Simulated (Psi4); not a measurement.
SiH₃: geometry relaxation (part 1 of 4)

The run: geometry relaxation of SiH₃, multiplicity 2. Method and program: M06-2X/def2-SVP, UKS (Psi4 1.11).

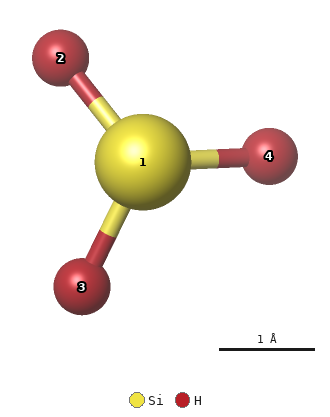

**Figure 1.** The input geometry (ball-and-stick view, seen on its broad side; atoms are numbered from 1 in the order of the input). Bond lengths as drawn: H–Si 1.48 to 1.49 Å.

**Key numbers**

| quantity | value |
| --- | --- |
| outcome | converged |
| total energy | −291.107479 hartree |
| basis functions | 33 |
| ⟨S²⟩ | 0.752 |
| dipole moment | 0.13 D |
| hardware | 1 thread of AMD EPYC (Zen 3), 192 GiB of memory available, shared host |
| wall time | 29 s |
| peak memory | 0.43 GiB |

**The input (job.py)**
```python
import psi4

psi4.set_memory('1600 MB')
psi4.set_num_threads(1)
psi4.core.set_output_file('run.log', False)

with open('h3si.xyz') as f:
    atoms = ''.join(f.readlines()[2:])
m = psi4.geometry('0 2\n' + atoms + 'symmetry c1')

options = {'basis': 'def2-SVP', 'reference': 'uks', 'geom_maxiter': 50}
psi4.set_options(options)

result = psi4.optimize("m06-2x")
print('E =', round(result, 9))
print(m.to_string(dtype='xyz', units='Angstrom'))
```

**File h3si.xyz**
```
4
H3Si
Si     0.539000    -0.793000     0.761300
H      1.355700    -0.131100     1.812300
H      1.403500    -1.693800    -0.044400
H     -0.556600    -1.574100     1.389600
```

Launch command:
```bash
python job.py
```

**What the program printed**
```
gradient() will perform analytic gradient computation.

   => Loading Basis Set <=

    Name: DEF2-SVP
    Role: ORBITAL
    Keyword: BASIS

         ---------------------------------------------------------
                                   SCF
                              UKS Reference
                        1 Threads,   1525 MiB Core
         ---------------------------------------------------------

  ==> Geometry <==

    Molecular point group: c1
    Full point group: C1

    Geometry (in Angstrom), charge = 0, multiplicity = 2:

       Center              X                  Y                   Z               Mass
    ------------   -----------------  -----------------  -----------------  -----------------
         SI          -0.019037893312     0.033160264989    -0.028400791662    27.976926534650
         H            0.797662106688     0.695060264989     1.022599208338     1.007825032230
         H            0.845462106688    -0.867639735011    -0.834100791662     1.007825032230
         H           -1.114637893312    -0.747939735011     0.599899208338     1.007825032230

  Running in c1 symmetry.

  Rotational constants: A =      4.65747  B =      4.63677  C =      2.83149 [cm^-1]
  Rotational constants: A = 139627.42403  B = 139006.87216  C =  84885.82931 [MHz]
  Nuclear repulsion =   15.611655097571310

  Charge       = 0
  Multiplicity = 2
  Electrons    = 17
  Nalpha       = 9
  Nbeta        = 8

  ==> Algorithm <==

  SCF Algorithm Type is DF.
  DIIS enabled.
  MOM disabled.
  Fractional occupation disabled.
  Guess Type is SAD.
  Energy threshold   = 1.00e-08
  Density threshold  = 1.00e-08
  Integral threshold = 1.00e-12

  ==> Primary Basis <==

  Basis Set: DEF2-SVP
    Blend: DEF2-SVP
    Number of shells: 17
    Number of basis functions: 33
    Number of Cartesian functions: 34
    Spherical Harmonics?: true
    Max angular momentum: 2

  ==> DFT Potential <==

   => LibXC <=

    Version 7.1.2

   => Composite Functional: M06-2X <=

    Deriv               =              1
    GGA                 =           TRUE
    Meta                =           TRUE

    Exchange Hybrid     =           TRUE
    MP2 Hybrid          =          FALSE

   => Exchange Functionals <=

    1.0000   XC_HYB_MGGA_X_M06_2X

   => Exact (HF) Exchange <=

    0.5400               HF

   => Correlation Functionals <=

    1.0000   XC_MGGA_C_M06_2X

   => LibXC Density Thresholds  <==

    XC_MGGA_C_M06_2X:  1.00E-12
    XC_HYB_MGGA_X_M06_2X:  1.00E-15

   => Molecular Quadrature <=

    Radial Scheme          =       TREUTLER
    Pruning Scheme         =           NONE
    Nuclear Scheme         =       TREUTLER

    Blocking Scheme        =         OCTREE
    BS radius alpha        =              1
    Pruning alpha          =              1
    Radial Points          =             75
    Spherical Points       =            302
    Total Points           =          87323
    Total Blocks           =            703
    Max Points             =            256
    Max Functions          =             33
    Weights Tolerance      =       1.00E-15

   => Loading Basis Set <=

    Name: (DEF2-SVP AUX)
    Role: JKFIT
    Keyword: DF_BASIS_SCF

  ==> Integral Setup <==

  DFHelper Memory: AOs need 0.002 GiB; user supplied 0.918 GiB.
  SCF_SUBTYPE=INCORE selected. In-core MEM_DF algorithm will be used.
  Using in-core AOs.

  ==> MemDFJK: Density-Fitted J/K Matrices <==

    J tasked:                   Yes
    K tasked:                   Yes
    wK tasked:                   No
    Memory [MiB]:               940
    Algorithm:                 Core
    Schwarz Cutoff:           1E-12
    Mask sparsity (%):       0.0000
    Fitting Condition:        1E-10

   => Auxiliary Basis Set <=

  Basis Set: (DEF2-SVP AUX)
    Blend: DEF2-UNIVERSAL-JKFIT
    Number of shells: 56
    Number of basis functions: 182
    Number of Cartesian functions: 215
    Spherical Harmonics?: true
    Max angular momentum: 4

  Cached 100.0% of DFT collocation blocks in 0.199 [GiB].

  Minimum eigenvalue in the overlap matrix is 2.0215037274E-02.
  Reciprocal condition number of the overlap matrix is 5.2548568001E-03.
    Using symmetric orthogonalization.

  ==> Pre-Iterations <==

  SCF Guess: Superposition of Atomic Densities via on-the-fly atomic UHF (no occupation information).

   -------------------------
    Irrep   Nso     Nmo
   -------------------------
     A         33      33
   -------------------------
    Total      33      33
   -------------------------

  ==> Iterations <==

                           Total Energy        Delta E     RMS |[F,P]|

   @DF-UKS iter SAD:  -290.71728279617304   -2.90717e+02   0.00000e+00
   @DF-UKS iter   1:  -291.09540300435748   -3.78120e-01   3.49501e-03 ADIIS/DIIS
   @DF-UKS iter   2:  -291.10621522647784   -1.08122e-02   1.14193e-03 ADIIS/DIIS
   @DF-UKS iter   3:  -291.10729268160037   -1.07746e-03   1.58454e-04 ADIIS/DIIS
   @DF-UKS iter   4:  -291.10734041696827   -4.77354e-05   4.13073e-05 DIIS
   @DF-UKS iter   5:  -291.10734321094975   -2.79398e-06   1.09793e-05 DIIS
   @DF-UKS iter   6:  -291.10734344111444   -2.30165e-07   2.90906e-06 DIIS
   @DF-UKS iter   7:  -291.10734346224189   -2.11274e-08   5.37756e-07 DIIS
   @DF-UKS iter   8:  -291.10734346312989   -8.88008e-10   1.09578e-07 DIIS
   @DF-UKS iter   9:  -291.10734346316565   -3.57545e-11   2.14721e-08 DIIS
   @DF-UKS iter  10:  -291.10734346316588   -2.27374e-13   2.35412e-09 DIIS
  Energy and wave function converged.

  ==> Post-Iterations <==

   Electrons on quadrature grid:
      Nalpha   =    8.9999991009 ; deviation = -8.991e-07
      Nbeta    =    7.9999997593 ; deviation = -2.407e-07
      Ntotal   =   16.9999988602 ; deviation = -1.140e-06

   @Spin Contamination Metric:   2.133234781E-03
   @S^2 Expected:                7.500000000E-01
   @S^2 Observed:                7.521332348E-01
   @S   Expected:                5.000000000E-01
   @S   Observed:                5.000000000E-01

    Orbital Energies [Eh]
    ---------------------

    Alpha Occupied:

       1A    -67.017187     2A     -5.560197     3A     -3.877270
       4A     -3.870323     5A     -3.870311     6A     -0.611155
       7A     -0.412683     8A     -0.411938     9A     -0.268483

    Alpha Virtual:

      10A      0.081075    11A      0.081845    12A      0.116510
      13A      0.202232    14A      0.347345    15A      0.347673
      16A      0.395937    17A      0.457773    18A      0.457910
      19A      0.551351    20A      0.551980    21A      0.559513
      22A      0.690964    23A      0.966417    24A      0.966874
      25A      1.425539    26A      1.521973    27A      1.522833
      28A      1.664731    29A      1.750632    30A      1.751746
      31A      1.958139    32A      2.157239    33A      2.159210

    Beta Occupied:

       1A    -67.012093     2A     -5.556540     3A     -3.868315
       4A     -3.868304     5A     -3.864458     6A     -0.583001
       7A     -0.405693     8A     -0.404980

    Beta Virtual:

       9A     -0.085380    10A      0.091523    11A      0.092237
      12A      0.124568    13A      0.171520    14A      0.343572
      15A      0.343914    16A      0.394020    17A      0.490345
      18A      0.490616    19A      0.558990    20A      0.559613
      21A      0.569885    22A      0.711361    23A      0.986042
      24A      0.986728    25A      1.433999    26A      1.534040
      27A      1.534924    28A      1.676562    29A      1.760974
      30A      1.762258    31A      1.975744    32A      2.184436
      33A      2.186399

    Final Occupation by Irrep:
              A
    DOCC [     8 ]
    SOCC [     1 ]
    NA   [     9 ]
    NB   [     8 ]

  @DF-UKS Final Energy:  -291.10734346316588

   => Energetics <=

    Nuclear Repulsion Energy =             15.6116550975713100
    One-Electron Energy =                -433.5327634473520675
    Two-Electron Energy =                 137.2231205674137016
    DFT Exchange-Correlation Energy =     -10.4093556807988694
    Empirical Dispersion Energy =           0.0000000000000000
    VV10 Nonlocal Energy =                  0.0000000000000000
    Total Energy =                       -291.1073434631658756

  UHF NO Occupations:
  HONO-2 :    7  A 1.9998064
  HONO-1 :    8  A 1.9993208
  HONO-0 :    9  A 1.0000000
  LUNO+0 :   10  A 0.0006792
  LUNO+1 :   11  A 0.0001936
  LUNO+2 :   12  A 0.0001912
  LUNO+3 :   13  A 0.0000027

Computation Completed

Properties will be evaluated at   0.000000,   0.000000,   0.000000 [a0]

Properties computed using the SCF density matrix

 Multipole Moments:

 ------------------------------------------------------------------------------------
     Multipole            Electronic (a.u.)      Nuclear  (a.u.)        Total (a.u.)
 ------------------------------------------------------------------------------------

 L = 1.  Multiply by 2.5417464519 to convert [e a0] to [Debye]
 Dipole X            :         -0.5294362            0.4950247           -0.0344114
 Dipole Y            :          0.9169324           -0.8622357            0.0546967
 Dipole Z            :         -0.7856094            0.7384795           -0.0471298
 Magnitude           :                                                    0.0799819

 ------------------------------------------------------------------------------------

	total time  =          7 seconds =       0.12 minutes

         ------------------------------------------------------------
                                   SCF GRAD
         ------------------------------------------------------------

  ==> Geometry <==

    Molecular point group: c1
    Full point group: C1

    Geometry (in Angstrom), charge = 0, multiplicity = 2:

       Center              X                  Y                   Z               Mass
    ------------   -----------------  -----------------  -----------------  -----------------
         SI          -0.019037893312     0.033160264989    -0.028400791662    27.976926534650
         H            0.797662106688     0.695060264989     1.022599208338     1.007825032230
         H            0.845462106688    -0.867639735011    -0.834100791662     1.007825032230
         H           -1.114637893312    -0.747939735011     0.599899208338     1.007825032230

  Nuclear repulsion =   15.611655097571310

  ==> Basis Set <==

  Basis Set: DEF2-SVP
    Blend: DEF2-SVP
    Number of shells: 17
    Number of basis functions: 33
    Number of Cartesian functions: 34
    Spherical Harmonics?: true
    Max angular momentum: 2

  ==> DFJKGrad: Density-Fitted SCF Gradients <==

    Gradient:                    1
    J tasked:                  Yes
    K tasked:                  Yes
    wK tasked:                  No
    Integrals threads:           1
    Memory [MiB]:             1144
    Schwarz Cutoff:          1E-12
    Fitting Condition:       1E-10

   => Auxiliary Basis Set <=

  Basis Set: (DEF2-SVP AUX)
    Blend: DEF2-UNIVERSAL-JKFIT
    Number of shells: 56
    Number of basis functions: 182
    Number of Cartesian functions: 215
    Spherical Harmonics?: true
    Max angular momentum: 4

   => Molecular Quadrature <=

    Radial Scheme          =       TREUTLER
    Pruning Scheme         =           NONE
    Nuclear Scheme         =       TREUTLER

    Blocking Scheme        =         OCTREE
    BS radius alpha        =              1
    Pruning alpha          =              1
    Radial Points          =             75
    Spherical Points       =            302
    Total Points           =          87323
    Total Blocks           =            703
    Max Points             =            256
    Max Functions          =             33
    Weights Tolerance      =       1.00E-15

  -Total Gradient:
     Atom            X                  Y                   Z
    ------   -----------------  -----------------  -----------------
       1       -0.001966448445     0.002004798044    -0.001952051571
       2        0.000370060082    -0.001316682773     0.000243699188
       3        0.000177299039    -0.000415097074     0.001472690005
       4        0.001437208552    -0.000391141905     0.000315697269

	total time  =          1 seconds =       0.02 minutes

    			-----------------------------------------

    			 OPTKING 3.0: for geometry optimizations

    			        with contributions from

    			-----------------------------------------

	                            ===> Fragment 1 <==

	 Z (Atomic Numbers)          Masses                          Geom
	      14.000000            27.976927         -0.03597640  0.06266382 -0.05366972
	       1.000000             1.007825          1.50736292  1.31347354  1.93243244
	       1.000000             1.007825          1.59769183 -1.63960147 -1.57622206
	       1.000000             1.007825         -2.10636035 -1.41340126  1.13364521

	 - Coordinate -           - BOHR/RAD -       - ANG/DEG -
	 R(1,2)           =         2.809096           1.486510
	 R(1,3)           =         2.807979           1.485918
	 R(1,4)           =         2.806238           1.484997
	 B(2,1,3)         =         1.910977         109.490911
	 B(2,1,4)         =         1.918150         109.901875
	 B(3,1,4)         =         1.917479         109.863448
	 O(2,1,3,4)       =        -0.943921         -54.082682
	 O(3,1,2,4)       =         0.944256          54.101875
	 O(4,1,2,3)       =        -0.940722         -53.899380

	        --- Internal Coordinate Step in ANG or DEG, aJ/ANG or AJ/DEG ---
	-------------------------------------------------------------------------------
	           Coordinate      Previous         Force          Change          New
	           ----------      --------        ------          ------        ------
	               R(1,2)       1.48651        0.00165        0.00061       1.48712
	               R(1,3)       1.48592        0.00380        0.00139       1.48731
	               R(1,4)       1.48500        0.00616        0.00225       1.48725
	             B(2,1,3)     109.49091        0.00006        0.69761     110.18852
	             B(2,1,4)     109.90188        0.00002        0.46039     110.36226
	             B(3,1,4)     109.86345        0.00003        0.51524     110.37869
	           O(2,1,3,4)     -54.08268        0.00010        1.45786     -52.62482
	           O(3,1,2,4)      54.10188       -0.00011       -1.48504      52.61684
	           O(4,1,2,3)     -53.89938        0.00009        1.36641     -52.53297
	-------------------------------------------------------------------------------

	                                 ==> Convergence Check <==

	Measures of convergence in internal coordinates in au.

	Criteria marked as inactive (o), active & met (*), and active & unmet ( ).

	----------------------------------------------------------------------------------------------~
	   Step    Total Energy     Delta E     Max Force     RMS Force      Max Disp      RMS Disp   ~
	----------------------------------------------------------------------------------------------~
	  Convergence Criteria     1.00e-06 *    3.00e-04 *             o    1.20e-03 *             o~
	----------------------------------------------------------------------------------------------~
	     1    -291.10734346   -2.91e+02      1.43e-03      8.82e-04 o    2.59e-02      1.57e-02 o  ~
	----------------------------------------------------------------------------------------------

Next Geometry in Ang
	Fragment 1 (Ang)

	   Si  -0.0139255017   0.0264555213  -0.0226320768
	    H   0.7978446920   0.7018076381   1.0244794568
	    H   0.8466598427  -0.8683763689  -0.8416352574
	    H  -1.1211306063  -0.7472457305   0.5997847108

    Structure for next step:
    Molecular point group: c1
    Full point group: C1

    Geometry (in Angstrom), charge = 0, multiplicity = 2:

    SI          -0.018373076602     0.032288378408    -0.027650626509
    H            0.793397117065     0.707640495189     1.019460907076
    H            0.842212267826    -0.862543511723    -0.846653807134
    H           -1.125578181195    -0.741412873381     0.594766161036

gradient() will perform analytic gradient computation.

  ==> Geometry <==

    Molecular point group: c1
    Full point group: C1

    Geometry (in Angstrom), charge = 0, multiplicity = 2:
```
